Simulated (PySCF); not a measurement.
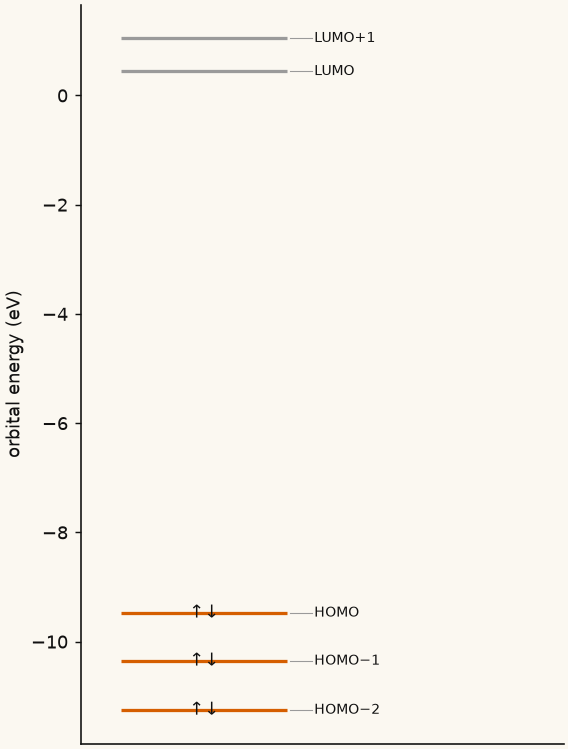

Kohn-Sham orbital energies near the frontier, CAM-B3LYP/def2-SVPD (IEF-PCM cyclohexane) with PySCF 2.14.0, at a PBE0-D3(BJ)/def2-SVP geometry (no frequency check); empty levels in grey, levels within 0.03 eV side by side.

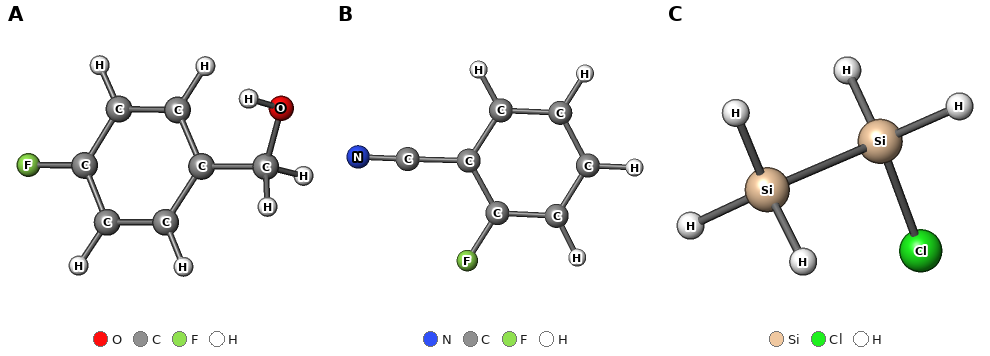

Question: Which molecule has this level scheme? Choose among the lettered structures.

Answer: Structure C, Si₂H₅Cl, SMILES [SiH3][SiH2]Cl. HOMO −9.47 eV, LUMO 0.44 eV, separation 9.92 eV.

Note: empty levels above zero depend strongly on the basis.

Run times: 3 timed runs behind this (TDDFT CAM-B3LYP/def2-SVPD; inputs of 8 to 16 atoms) needed 16 s to 2.1 min of wall time each, on one thread (processor not recorded).
